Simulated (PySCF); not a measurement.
# CH4FPSi (SMILES FC([SiH3])=P): TPSSh/aug-cc-pVDZ (max memory mb 1860)

Aim: energy and one-electron properties of CH4FPSi. The job is set up through a Python script.

The results are computed with PySCF 2.14.0.

## Step 1: Starting point

CH4FPSi: 8 atoms, total charge 0, spin state singlet. SMILES: `FC([SiH3])=P`. Geometry: a GFN2-xTB relaxation, a rough one for these elements and not checked as a minimum.

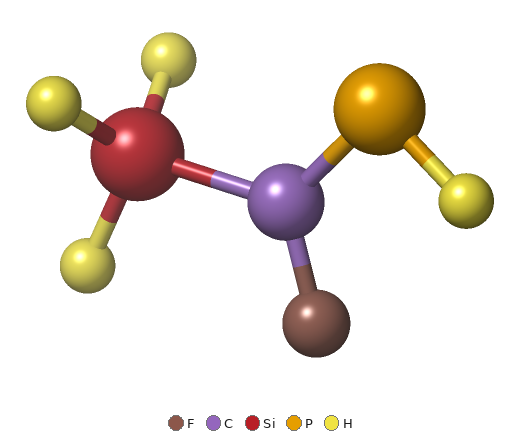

The structure, seen from a chosen angle (fluorine brown, carbon purple, silicon red, phosphorus amber, hydrogen yellow).

## Step 2: Energy and one-electron properties at TPSSh/aug-cc-pVDZ (max memory mb 1860)

Contents of run.py:

```python
# FC([SiH3])=P
import numpy
from pyscf import gto, scf, dft, lo

system = gto.M(
    atom=[
    ('F', (-0.546240, -0.592320, 1.614240)),
    ('C', (-0.205290, -0.539460, 0.298140)),
    ('Si', (0.362990, 1.165550, -0.318620)),
    ('P', (-0.315880, -1.942890, -0.625010)),
    ('H', (-0.555480, 1.593170, -1.374050)),
    ('H', (0.316640, 2.057970, 0.835960)),
    ('H', (1.720360, 1.024740, -0.845260)),
    ('H', (-0.777100, -2.766740, 0.414590)),
],
    max_memory=1860,
    basis='aug-cc-pvdz',
    verbose=3,
    charge=0,
    spin=0,
)

calc0 = dft.RKS(system, xc='tpssh')
calc0.grids.level = 5
calc0.conv_tol = 1e-10
calc0.kernel()
if not calc0.converged:
    calc0 = calc0.newton().run(calc0.mo_coeff, calc0.mo_occ)

energy = calc0.e_tot
print('Final energy', energy)
calc0.analyze()
quad = calc0.quad_moment()
occ = calc0.mo_coeff[:, calc0.mo_occ > 0]
iaos = lo.vec_lowdin(lo.iao.iao(system, occ), calc0.get_ovlp())
c = iaos.T @ calc0.get_ovlp() @ occ
pop_iao, q_iao = scf.hf.mulliken_pop(lo.iao.reference_mol(system), (c * calc0.mo_occ[calc0.mo_occ > 0]) @ c.T, numpy.eye(c.shape[0]), verbose=0)
print('IAO charges', numpy.round(q_iao, 4))
```

On the command line:

```
$ OMP_NUM_THREADS=1 python run.py
```

The program printed:

```text
converged SCF energy = -771.200937856525
[... 12 lines left out ...]
MO #11  energy= -3.58972221996764  occ= 2
[... 13 lines left out ...]
MO #25  energy= -0.0912727755068108 occ= 0
[... 13 lines left out ...]
MO #39  energy= 0.0942550487699224 occ= 0
[... 13 lines left out ...]
MO #53  energy= 0.245435237295412  occ= 0
[... 13 lines left out ...]
MO #67  energy= 0.419320750469116  occ= 0
[... 13 lines left out ...]
MO #81  energy= 0.589439072206241  occ= 0
[... 13 lines left out ...]
MO #95  energy= 0.901785563978827  occ= 0
[... 13 lines left out ...]
MO #109 energy= 1.47505114480987   occ= 0
[... 13 lines left out ...]
MO #123 energy= 1.92402443780071   occ= 0
[... 22 lines left out ...]
Dipole moment(X, Y, Z, Debye):  0.24564,  0.72882, -0.27240
[... 2 lines left out ...]
IAO charges [-0.2578 -0.1902  0.6292  0.1521 -0.1103 -0.1076 -0.1101 -0.0051]
```

Wall time 84 s (1 thread of Arm Neoverse V1, shared host); peak memory 0.87 GiB.

Atomic charges (e):

| atom | Mulliken | IAO |
| --- | --- | --- |
| F1 | -0.445 | -0.258 |
| C2 | +0.169 | -0.190 |
| Si3 | -0.256 | +0.629 |
| P4 | -0.258 | +0.152 |
| H5 | +0.151 | -0.110 |
| H6 | +0.177 | -0.108 |
| H7 | +0.153 | -0.110 |
| H8 | +0.307 | -0.005 |

## Step 3: What came out

At TPSSh/aug-cc-pVDZ (max memory mb 1860):

```
     quantity          value
 total energy  -771.20094 Eh
dipole moment         0.82 D
  HOMO energy       -6.86 eV
  LUMO energy       -2.48 eV
HOMO–LUMO gap        4.38 eV
```

What this shows: Mulliken charges run from -0.44 on F1 to +0.31 on H8; in a basis this large or diffuse they mean little.
